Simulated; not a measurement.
# SrCl2: from a guess to a relaxed structure

Aim: relax a trial structure of SrCl2 and see where it ends.

Computed with an electronic-structure code (DFT PBE, scalar-relativistic, plane waves, PAW, unless a step's input says otherwise).

## 1. The starting structure

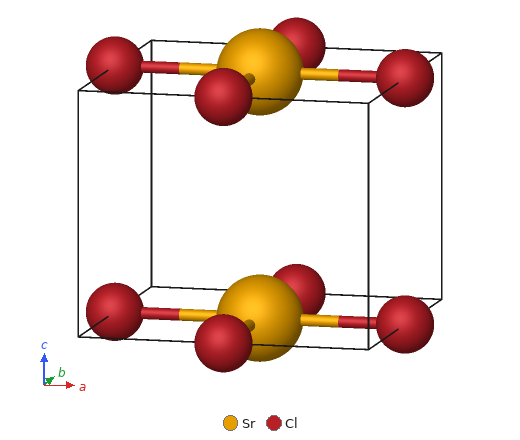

The starting structure, seen slightly off an axis (strontium amber, chlorine red). Atoms on the faces are drawn again on the opposite ones.

Structure file:

```xyz
3
Lattice="4.9898 0.0000 0.0000 0.0000 4.9898 0.0000 0.0000 0.0000 4.1704" Properties=species:S:1:pos:R:3 pbc="T T T"
Sr    2.4949    2.4949    0.0000
Cl    2.4949    0.0000    0.0000
Cl    0.0000    2.4949    0.0000
```

A structure generator made this guess: random cell by space group and Wyckoff sites (P4/mmm, No. 123). Its size is a rough estimate.

## 2. Probe: one point on a coarse mesh

Input file input.yaml:

```yaml
crystal:
  lattice:
    - [4.98980283, 0.0, 0.0]
    - [0.0, 4.98980283, 0.0]
    - [0.0, 0.0, 4.17036748]
  atoms:
    - { symbol: Sr, position: [0.5, 0.5, 0.0] }
    - { symbol: Cl, position: [0.5, 0.0, 0.0] }
    - { symbol: Cl, position: [0.0, 0.5, 0.0] }
basis:
  ecutwfc: 420
kpoints:
  mp_grid: { grid: [4, 4, 4] }
hamiltonian:
  xc: pbe
scf:
  occupations: { method: gaussian, width: 0.1 }
  lower_state_search: "off"
output:
  forces: true
  stress: true
  eigenvalues: true
```

Command:

```console
$ dft run input.yaml --threads 1 --pin off --max-ram 2048MiB --backend cpu --events-out ev --progress --plain --runs-dir out
```

The log of the run, shortened:

```text
[...]
SCF converged after 6 iterations
Free energy (F): -5708.141934 eV
[...]
E sigma→0 (E₀):  -5708.141934 eV
Fermi energy:    3.006183 eV
[...]
--- Forces (eV/Å), atoms counted from 1 ---
  atom   1  Sr    -0.00000000     0.00000000     0.00000000
  atom   2  Cl    -0.00000000     0.00000000     0.00000000
  atom   3  Cl     0.00000000    -0.00000000     0.00000000
[...]
--- Stress (GPa, compression-positive) ---
       19.221272       0.000000       0.000000
        0.000000      19.221272       0.000000
        0.000000       0.000000       2.101215
  P = ⅓ Tr σ = 13.5146 GPa (135.146 kbar)
--- Band table (eV; the first three rows and the last of 18) ---
  k-point 0: bands = ["-31.1103", "-13.5286", "-13.5286", "-13.3543", "-11.9318", "-11.7029", "0.2327", "0.2327", "0.3638", "0.7242", "1.1352", "1.1352", "4.5403", "6.8249", "7.9262", "7.9262"]
[...]
```

It took 1.3 s on 1 thread of Intel Xeon Platinum 8375C at 2.90GHz (Ice Lake), shared host; peak memory 0.36 GiB.

Read-out: pressure 13.5 GPa, largest force 0.00 eV/Å, gap on this mesh 3.07 eV. A cheap, loose relaxation comes first.

## 3. Rough relaxation on the coarse mesh

input.yaml, as its differences from that of step 2:

```diff
@@ -22 +22,6 @@
   eigenvalues: true
+relax:
+  adjacent_minimum: "off"
+  f_tol: 0.04
+  max_steps: 70
+  cell: { stress_tol: 0.4 }
```

Command:

```console
$ dft run input.yaml --threads 1 --pin off --max-ram 2048MiB --backend cpu --events-out ev --progress --plain --runs-dir out
```

The log of the run:

```text
Warning: RAYON_NUM_THREADS=1 ignored (pool sized by the plan → 1); use --threads N
Engine: dft, x86_64-unknown-linux-gnu
Pseudopotentials: kind: paw
Pseudopotential: Sr, paw, valence charge 10, recommended cutoff 420 eV (normal), Sr.paw
Pseudopotential: Cl, paw, valence charge 7, recommended cutoff 420 eV (normal), Cl.paw
Functional definition: PBE
  parameter kappa = 0.804
  parameter beta = 0.06672455060314922
  exchange = pbe_x(kappa = kappa, mu = beta*pi^2/3)
  correlation = pbe_c(beta = beta)
Crystal: 3 atoms, lattice volume = 103.834 Å³
Basis set: ecut = 420 eV, 2009 PW (Γ), exchange–correlation on 72×72×60 points (8 copies of the dense FFT grid, shifted against one another)
Bands: 16, of which v1, the nominal top of the filled ones, is band 12 counted from 1 (11 counted from 0)
Symmetry: 16 space group operations
Space group: P4/mmm (ITA 123), of the structure as read, at distance tolerance 4.7e-5 Å
k-points: 18 of 64
Non-local potential: Sr, projectors of the file, l = 0: 3, l = 1: 2, l = 2: 2
Non-local potential: Cl, projectors of the file, l = 0: 2, l = 1: 2, l = 2: 2
PAW form: soft (Blöchl's): semilocal exchange-correlation on the pseudo side does not see the compensation charge
PAW one-centre angular grid: Sr, 110 points (default); XC on 64 Gauss nodes
PAW one-centre angular grid: Cl, 110 points (default); XC on 64 Gauss nodes
Initial density: superposition of atomic densities (neutral atoms: chi_scale 0, normalization atom), corrected by the library's trained network
Initial wavefunctions: pseudopotential atomic-orbital guess
Functional: x = pbe(κ = 0.804, μ = 0.2195149727645171), c = pbe(β = 0.06672455060314922)
SCF iter   1: F=—  HF=-5708.141896 eV  |F-HF|=—  |Δ(HF+E_count)|=         —  Δρ=1.07e-3  dr2=8.29e-4  ethr=1.77e-3  ⟨swp⟩=10.1  Hψ=2252  notcnv=0
preconditioner: auto → Resta (q_TF=auto, 2.137 Å⁻¹)  ε∞=2.6  [insulator: Δε(μ)=3.034 eV  Ē_g=13.399 eV  σ=0.100 eV  W_gap=1.00  n_scr=18 (ndim 8)  ℏωp=17.1 eV  f_vac=0.234  D(μ)=0.00/eV (n_scr^D=0)  ε∞_Penn≈2.6]
SCF iter   2: F=—  HF=-5708.141921 eV  |F-HF|=—  |Δ(HF+E_count)|=   2.44e-5  Δρ=5.36e-4  dr2=2.98e-4  ethr=3.46e-6  ⟨swp⟩=2.4  Hψ=661  notcnv=0
SCF iter   3: F=—  HF=-5708.141863 eV  |F-HF|=—  |Δ(HF+E_count)|=   5.74e-5  Δρ=1.61e-4  dr2=3.10e-5  ethr=1.24e-6  ⟨swp⟩=2.0  Hψ=430  notcnv=0
SCF iter   4: F=—  HF=-5708.141929 eV  |F-HF|=—  |Δ(HF+E_count)|=   6.56e-5  Δρ=4.82e-5  dr2=3.43e-6  ethr=1.29e-7  ⟨swp⟩=2.0  Hψ=432  notcnv=0
SCF iter   5: F=—  HF=-5708.141933 eV  |F-HF|=—  |Δ(HF+E_count)|=   3.91e-6  Δρ=2.05e-5  dr2=6.16e-7  ethr=1.43e-8  ⟨swp⟩=2.3  Hψ=386  notcnv=0
SCF iter   6: F=-5708.141934 eV  HF=-5708.141934 eV  |F-HF|=3.22e-8  |Δ(HF+E_count)|=   7.99e-7  Δρ=4.03e-6  dr2=2.66e-8  ethr=4.17e-10  ⟨swp⟩=5.0  Hψ=1606  notcnv=0
SCF 1 converged in 6 iterations: F = -5708.141934 eV  dr2 = 2.66e-8
relax step   1: F+E_penalty+E_count = -5708.14193367 eV  Δ(F+E_penalty+E_count) = +0.000e0 eV  max|allowed force component| = 1.091e-29 eV/Å  Δτ_max = 0.0000 Å  P = +13.515 GPa  Ω = 103.834 Å³  (6 SCF iters, dr2 threshold 1.00e-7 eV, accepted)
Crystal: 3 atoms, lattice volume = 115.067 Å³
Basis set: ecut = 420 eV, 2255 PW (Γ), exchange–correlation on 72×72×60 points (8 copies of the dense FFT grid, shifted against one another)
Initial density: handed on by an earlier stage of this run
Initial wavefunctions: those handed on with the density
iter 1 solved again at ethr=3.53e-4 eV; its pass at ethr=3.10e-3 eV (dr2=8.47e-2 eV) is discarded
SCF iter   1: F=—  HF=-5709.049563 eV  |F-HF|=—  |Δ(HF+E_count)|=         —  Δρ=5.30e-3  dr2=8.49e-2  ethr=3.53e-4  ⟨swp⟩=1.3  Hψ=2271  notcnv=0
preconditioner: auto → Resta (q_TF=auto, 2.101 Å⁻¹)  ε∞=2.5  [insulator: Δε(μ)=3.150 eV  Ē_g=13.169 eV  σ=0.100 eV  W_gap=1.00  n_scr=18 (ndim 8)  ℏωp=16.2 eV  f_vac=0.282  D(μ)=0.00/eV (n_scr^D=0)  ε∞_Penn≈2.5]
SCF iter   2: F=—  HF=-5709.017936 eV  |F-HF|=—  |Δ(HF+E_count)|=   3.16e-2  Δρ=2.71e-3  dr2=2.65e-2  ethr=3.53e-4  ⟨swp⟩=3.4  Hψ=473  notcnv=0
SCF iter   3: F=—  HF=-5709.004739 eV  |F-HF|=—  |Δ(HF+E_count)|=   1.32e-2  Δρ=5.68e-4  dr2=5.93e-4  ethr=1.10e-4  ⟨swp⟩=2.9  Hψ=560  notcnv=0
SCF iter   4: F=—  HF=-5709.004588 eV  |F-HF|=—  |Δ(HF+E_count)|=   1.51e-4  Δρ=1.32e-4  dr2=2.46e-5  ethr=2.47e-6  ⟨swp⟩=2.2  Hψ=509  notcnv=0
SCF iter   5: F=—  HF=-5709.004769 eV  |F-HF|=—  |Δ(HF+E_count)|=   1.80e-4  Δρ=4.88e-5  dr2=4.37e-6  ethr=1.02e-7  ⟨swp⟩=2.1  Hψ=457  notcnv=0
SCF iter   6: F=-5709.004767 eV  HF=-5709.004767 eV  |F-HF|=2.20e-8  |Δ(HF+E_count)|=   1.31e-6  Δρ=9.82e-6  dr2=1.74e-7  ethr=1.25e-9  ⟨swp⟩=6.8  Hψ=1662  notcnv=0
SCF 2 converged in 6 iterations: F = -5709.004767 eV  dr2 = 1.74e-7
relax step   2: F+E_penalty+E_count = -5709.00476721 eV  Δ(F+E_penalty+E_count) = -8.628e-1 eV  max|allowed force component| = 8.677e-30 eV/Å  Δτ_max = 0.0000 Å  P = +6.070 GPa  Ω = 115.067 Å³  energy of the carried Pulay correction = -3.095e-4 eV  (6 SCF iters, dr2 threshold 3.00e-7 eV, accepted)
Crystal: 3 atoms, lattice volume = 129.164 Å³
Basis set: ecut = 420 eV, 2523 PW (Γ), exchange–correlation on 72×72×60 points (8 copies of the dense FFT grid, shifted against one another)
iter 1 solved again at ethr=2.79e-4 eV; its pass at ethr=3.10e-3 eV (dr2=6.69e-2 eV) is discarded
SCF iter   1: F=—  HF=-5709.366946 eV  |F-HF|=—  |Δ(HF+E_count)|=         —  Δρ=4.14e-3  dr2=6.75e-2  ethr=2.79e-4  ⟨swp⟩=1.0  Hψ=1993  notcnv=0
preconditioner: auto → Resta (q_TF=auto, 2.061 Å⁻¹)  ε∞=2.4  [insulator: Δε(μ)=3.303 eV  Ē_g=13.057 eV  σ=0.100 eV  W_gap=1.00  n_scr=18 (ndim 8)  ℏωp=15.3 eV  f_vac=0.316  D(μ)=0.00/eV (n_scr^D=0)  ε∞_Penn≈2.4  vacuum switching on, ρ_ref=1.2e-2 e/Å³]
SCF iter   2: F=—  HF=-5709.348461 eV  |F-HF|=—  |Δ(HF+E_count)|=   1.85e-2  Δρ=2.20e-3  dr2=1.92e-2  ethr=2.79e-4  ⟨swp⟩=3.2  Hψ=506  notcnv=0
SCF iter   3: F=—  HF=-5709.338253 eV  |F-HF|=—  |Δ(HF+E_count)|=   1.02e-2  Δρ=5.54e-4  dr2=3.97e-4  ethr=7.99e-5  ⟨swp⟩=2.4  Hψ=537  notcnv=0
SCF iter   4: F=—  HF=-5709.338238 eV  |F-HF|=—  |Δ(HF+E_count)|=   1.48e-5  Δρ=1.52e-4  dr2=3.73e-5  ethr=1.65e-6  ⟨swp⟩=2.3  Hψ=487  notcnv=0
SCF iter   5: F=—  HF=-5709.338522 eV  |F-HF|=—  |Δ(HF+E_count)|=   2.84e-4  Δρ=2.92e-5  dr2=8.66e-7  ethr=1.55e-7  ⟨swp⟩=2.5  Hψ=468  notcnv=0
SCF iter   6: F=-5709.338523 eV  HF=-5709.338523 eV  |F-HF|=1.16e-8  |Δ(HF+E_count)|=   8.16e-7  Δρ=3.45e-6  dr2=1.04e-8  ethr=1.25e-9  ⟨swp⟩=7.7  Hψ=1552  notcnv=0
SCF 3 converged in 6 iterations: F = -5709.338523 eV  dr2 = 1.04e-8
relax step   3: F+E_penalty+E_count = -5709.33852293 eV  Δ(F+E_penalty+E_count) = -3.338e-1 eV  max|allowed force component| = 5.785e-30 eV/Å  Δτ_max = 0.0000 Å  P = +2.353 GPa  Ω = 129.164 Å³  energy of the carried Pulay correction = -5.995e-4 eV  (6 SCF iters, dr2 threshold 3.00e-7 eV, accepted)
[... from here on, the SCF cycles and remarks between the steps are left out ...]
relax step   4: F+E_penalty+E_count = -5709.44280909 eV  Δ(F+E_penalty+E_count) = -1.043e-1 eV  max|allowed force component| = 6.837e-30 eV/Å  Δτ_max = 0.0000 Å  P = +0.865 GPa  Ω = 140.261 Å³  energy of the carried Pulay correction = -7.833e-4 eV  (6 SCF iters, dr2 threshold 3.00e-7 eV, accepted)
relax step   5: F+E_penalty+E_count = -5709.48769471 eV  Δ(F+E_penalty+E_count) = -4.489e-2 eV  max|allowed force component| = 2.630e-30 eV/Å  Δτ_max = 0.0000 Å  P = +0.237 GPa  Ω = 149.194 Å³  energy of the carried Pulay correction = -8.994e-4 eV  (5 SCF iters, dr2 threshold 3.00e-7 eV, accepted)
relax step   6: F+E_penalty+E_count = -5709.51599954 eV  Δ(F+E_penalty+E_count) = -2.830e-2 eV  max|allowed force component| = 2.840e-29 eV/Å  Δτ_max = 0.0000 Å  P = +0.147 GPa  Ω = 155.806 Å³  energy of the carried Pulay correction = -9.537e-4 eV  (5 SCF iters, dr2 threshold 3.00e-7 eV, accepted)
relax step   7: F+E_penalty+E_count = -5709.53182891 eV  Δ(F+E_penalty+E_count) = -1.583e-2 eV  max|allowed force component| = 3.155e-30 eV/Å  Δτ_max = 0.0000 Å  P = +0.077 GPa  Ω = 162.206 Å³  energy of the carried Pulay correction = -9.962e-4 eV  (5 SCF iters, dr2 threshold 3.00e-7 eV, accepted)
relax step   8: F+E_penalty+E_count = -5709.53501503 eV  Δ(F+E_penalty+E_count) = -3.186e-3 eV  max|allowed force component| = 6.311e-30 eV/Å  Δτ_max = 0.0000 Å  P = -0.009 GPa  Ω = 167.062 Å³  energy of the carried Pulay correction = -1.025e-3 eV  (8 SCF iters, accepted)
relax step   9: F+E_penalty+E_count = -5709.56757314 eV  Δ(F+E_penalty+E_count) = -3.256e-2 eV  max|allowed force component| = 2.630e-30 eV/Å  Δτ_max = 0.0000 Å  P = +0.223 GPa  Ω = 167.062 Å³  stress off target by 4.44e-1 GPa  SCF on the basis re-selected at this cell (its energy is not comparable with the rows above)  (6 SCF iters)
relax step  10: F+E_penalty+E_count = -5709.58352544 eV  Δ(F+E_penalty+E_count) = -1.595e-2 eV  max|allowed force component| = 4.733e-30 eV/Å  Δτ_max = 0.0000 Å  P = +0.151 GPa  Ω = 173.972 Å³  energy of the carried Pulay correction = -4.959e-5 eV  (7 SCF iters, dr2 threshold 3.00e-7 eV, accepted)
relax step  11: F+E_penalty+E_count = -5709.59538119 eV  Δ(F+E_penalty+E_count) = -1.186e-2 eV  max|allowed force component| = 2.892e-30 eV/Å  Δτ_max = 0.0000 Å  P = +0.087 GPa  Ω = 180.747 Å³  energy of the carried Pulay correction = -1.330e-4 eV  (6 SCF iters, accepted)
relax step  12: F+E_penalty+E_count = -5709.60429375 eV  Δ(F+E_penalty+E_count) = -8.913e-3 eV  max|allowed force component| = 7.363e-30 eV/Å  Δτ_max = 0.0000 Å  P = +0.060 GPa  Ω = 187.254 Å³  energy of the carried Pulay correction = -2.217e-4 eV  (6 SCF iters, accepted)
Basis set: ecut = 420 eV, 3649 PW (Γ), exchange–correlation on 80×80×90 points (8 copies of the dense FFT grid, shifted against one another)
iter 1 solved again at ethr=2.90e-7 eV; its pass at ethr=3.10e-3 eV (dr2=6.95e-5 eV) is discarded
SCF iter   1: F=—  HF=-5709.604920 eV  |F-HF|=—  |Δ(HF+E_count)|=         —  Δρ=9.29e-5  dr2=1.85e-6  ethr=2.90e-7  ⟨swp⟩=3.8  Hψ=3145  notcnv=0
preconditioner: auto → Resta (q_TF=auto, 1.937 Å⁻¹)  ε∞=2.0  [insulator: Δε(μ)=3.600 eV  Ē_g=12.831 eV  σ=0.100 eV  W_gap=1.00  n_scr=26 (ndim 8)  ℏωp=12.7 eV  f_vac=0.455  D(μ)=0.00/eV (n_scr^D=0)  ε∞_Penn≈2.0]
SCF iter   2: F=—  HF=-5709.604935 eV  |F-HF|=—  |Δ(HF+E_count)|=   1.49e-5  Δρ=4.72e-5  dr2=4.62e-7  ethr=7.71e-9  ⟨swp⟩=2.4  Hψ=517  notcnv=0
SCF iter   3: F=—  HF=-5709.604936 eV  |F-HF|=—  |Δ(HF+E_count)|=   1.78e-6  Δρ=5.16e-6  dr2=3.18e-8  ethr=1.92e-9  ⟨swp⟩=2.9  Hψ=527  notcnv=0
SCF iter   4: F=-5709.604937 eV  HF=-5709.604937 eV  |F-HF|=4.17e-10  |Δ(HF+E_count)|=   2.64e-7  Δρ=1.20e-6  dr2=1.63e-9  ethr=8.00e-12  ⟨swp⟩=6.0  Hψ=1769  notcnv=0
SCF 13 converged in 4 iterations: F = -5709.604937 eV  dr2 = 1.63e-9
relax step  13: F+E_penalty+E_count = -5709.60493660 eV  Δ(F+E_penalty+E_count) = -6.428e-4 eV  max|allowed force component| = 4.339e-30 eV/Å  Δτ_max = 0.0000 Å  P = +0.065 GPa  Ω = 187.254 Å³  stress off target by 2.08e-1 GPa  SCF on the basis re-selected at this cell (its energy is not comparable with the rows above)  (4 SCF iters)
basis re-selected at this cell: Δ(F+E_penalty+E_count) = -6.428e-4 eV, ΔP = +0.005 GPa vs the last step (what re-selecting the basis moved, of the pressure what is left beyond the Pulay correction that the steps carried, after the strain that the cell walked since its last selection, with what the two solves' SCF thresholds leave and, on support functions, any second-order correction that the steps lacked; it is no measure of the basis error at this ecutwfc). The dense FFT grid was sized anew with the basis: this SCF ran on 40×40×45 points, the steps before it on 40×40×36, so part of this shift can come from that change (see relax.cell in the input reference). This SCF's stress stands 2.08e-1 GPa from its target on what of the cell is left free (relax.cell.stress_tol is 4.00e-1 GPa) and its largest allowed force component is 4.34e-30 eV/Å (relax.f_tol is 4.00e-2 eV/Å): within both
SCF converged after 4 iterations
Free energy (F): -5709.604937 eV
Harris-Foulkes:  -5709.604937 eV  (|F-HF|=4.17e-10)
Internal energy: -5709.604937 eV  (E = F + TS)
E sigma→0 (E₀):  -5709.604937 eV
Fermi energy:    -0.115750 eV
--- Per-component energies (eV) ---
  E_band       = -269.268933
  E_kinetic    = 567.142187
  E_local      = -2063.226754  (includes V_loc(G=0)·N_el)
  E_nonlocal   = 258.772549
  E_hartree    = 704.515218
  E_xc         = -387.959249
  E_vxc        = -406.427477  (∫ρ·V_xc dr)
  E_paw        = -4013.370670  (= ΣΔE_a)
  E_vpaw       = -34.559348  (= ΣTr[D̂ρ^β])
  E_aug_tail   = 0.000178  (compensation charges beyond the density's cutoff)
  E_ewald      = -775.478396
  E_smearing   = -0.000000  (= −TS)
  E_closure    = 0.000000  (closes the sum)
  Σ components = -5709.604937   (vs F -5709.604937, Δ=0.00e0)
--- Forces (eV/Å), atoms counted from 1 ---
  atom   1  Sr     0.00000000     0.00000000     0.00000000
  atom   2  Cl     0.00000000     0.00000000     0.00000000
  atom   3  Cl     0.00000000     0.00000000     0.00000000
  max |Σ_I F_I| component: 1.54e-29 eV/Å
--- Stress (GPa, compression-positive) ---
       -0.006400       0.000000       0.000000
        0.000000      -0.006400       0.000000
        0.000000       0.000000       0.207527
  P = ⅓ Tr σ = 0.0649 GPa (0.649 kbar)
--- Band table (eV; the first three rows and the last of 18) ---
  k-point 0: bands = ["-35.5057", "-17.6904", "-17.4855", "-17.4855", "-14.6427", "-14.5062", "-3.0720", "-3.0720", "-2.8231", "-2.5153", "-2.3018", "-2.3018", "1.6890", "3.7169", "3.7961", "3.7961"]
  k-point 1: bands = ["-35.5057", "-17.6911", "-17.4855", "-17.4855", "-14.6421", "-14.5058", "-3.0692", "-3.0692", "-2.8695", "-2.5330", "-2.3006", "-2.3006", "2.1469", "3.6576", "3.6576", "3.7265"]
  k-point 2: bands = ["-35.5057", "-17.6917", "-17.4854", "-17.4854", "-14.6416", "-14.5055", "-3.0663", "-3.0663", "-2.9137", "-2.5505", "-2.2994", "-2.2994", "3.2920", "3.4838", "3.5360", "3.5360"]
  k-point 17: bands = ["-35.5047", "-17.6895", "-17.6711", "-17.6711", "-14.1640", "-14.1640", "-4.1990", "-3.6994", "-3.2561", "-2.8445", "-2.8445", "-1.9237", "3.8126", "3.8275", "4.6499", "4.6499"]
--- Relaxed structure (11 steps of the walk, 11 accepted, 2 SCFs on fresh bases) ---
  F+E_penalty+E_count = -5709.60493660 eV   max|allowed force component| = 4.339e-30 eV/Å   (the final SCF, on the basis selected at the relaxed cell)
  cell:  # Å, volume = 187.2542 Å³
    - [5.586739001111809, 1.5270670094284375e-33, 0.0]
    - [1.5270670094284375e-33, 5.586739001111809, 0.0]
    - [0.0, 0.0, 5.999497208675126]
  atoms:
    - { symbol: Sr, position: [0.5, 0.5, 0.0] }
    - { symbol: Cl, position: [0.5, 3.239927277111364e-36, 0.0] }
    - { symbol: Cl, position: [-4.976821692052845e-36, 0.5, 0.0] }
```

Run time: 23 s. Hardware: 1 thread of Intel Xeon Platinum 8375C at 2.90GHz (Ice Lake), shared host; peak memory 0.44 GiB.

Step by step:

| step | energy from step 1 (eV/cell) | largest force component (eV/Å) | pressure (GPa) | volume (Å³) |
| --- | --- | --- | --- | --- |
| 1 | 0.0000 | 0.0000 | 13.51 | 103.83 |
| 2 | -0.8628 | 0.0000 | 6.07 | 115.07 |
| 3 | -1.1966 | 0.0000 | 2.35 | 129.16 |
| 4 | -1.3009 | 0.0000 | 0.86 | 140.26 |
| 5 | -1.3458 | 0.0000 | 0.24 | 149.19 |
| 6 | -1.3741 | 0.0000 | 0.15 | 155.81 |
| 7 | -1.3899 | 0.0000 | 0.08 | 162.21 |
| 8 | -1.3931 | 0.0000 | -0.01 | 167.06 |
| 9 | -1.4256 | 0.0000 | 0.22 | 167.06 |
| 10 | -1.4416 | 0.0000 | 0.15 | 173.97 |
| 11 | -1.4534 | 0.0000 | 0.09 | 180.75 |
| 12 | -1.4624 | 0.0000 | 0.06 | 187.25 |
| 13 | -1.4630 | 0.0000 | 0.06 | 187.25 |

Step 1 is the start. Steps 9, 13 each repeat the geometry before them on a plane-wave basis chosen anew, so the energy can jump there without any move.

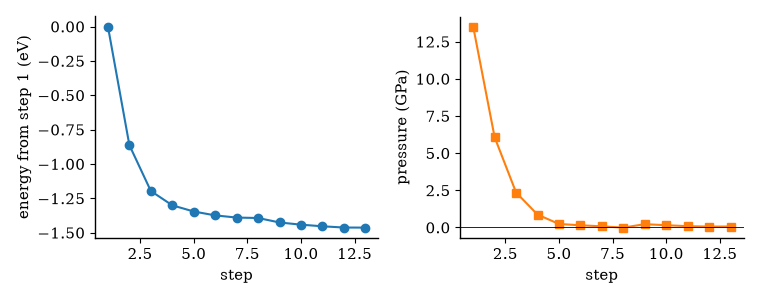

Energy and pressure along the relaxation.

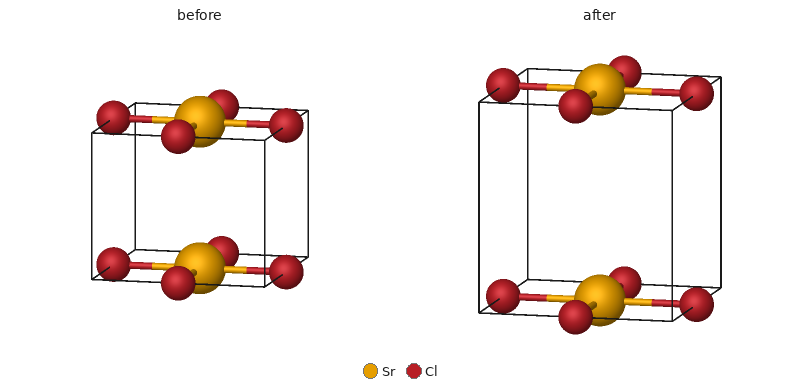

The structure before (left) and after (right) the relaxation, drawn at the same scale.

|  | before | after | change |
| --- | --- | --- | --- |
| a (Å) | 4.990 | 5.587 | +12.0 % |
| b (Å) | 4.990 | 5.587 | +12.0 % |
| c (Å) | 4.170 | 5.999 | +43.9 % |
| volume (Å³/atom) | 34.61 | 62.42 | +80.3 % |
| shortest distance (Å) | 2.495 | 2.793 | +12.0 % |
| space group (0.01 Å) | P4/mmm | P4/mmm | same |

The run keeps the 16 symmetry operations of the start, so it could not have lowered the symmetry.

(Part 1 of 3 ends here.)
